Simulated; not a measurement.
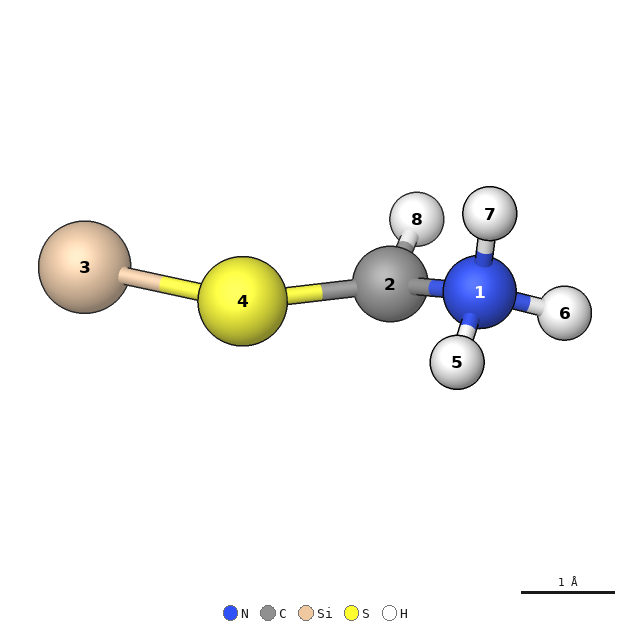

Orthographic view with a scale bar. Charge +1, singlet. Computed geometry: PBE0-D4/def2-TZVP optimisation. No frequency run is at hand to confirm it as a minimum.

Reconstruct the coordinates (Å) as seen: x to the right, y up, z towards the viewer, origin at the mean of the atomic positions.

```xyz
8
CH4NSSi
N    0.97  -0.11   0.56
C    0.00  -0.03  -0.55
Si  -3.32   0.16  -1.13
S   -1.61  -0.21  -0.08
H    0.72  -0.88   1.20
H    1.89  -0.34   0.18
H    1.08   0.74   1.13
H    0.28   0.68  -1.31
```

Run time: the PBE0-D4/def2-TZVP run behind this (8 atoms in its input) took 28 s of wall time on 2 threads of Intel Xeon at 2.6 GHz. The host was shared, so the time is rough. The program was a development build.
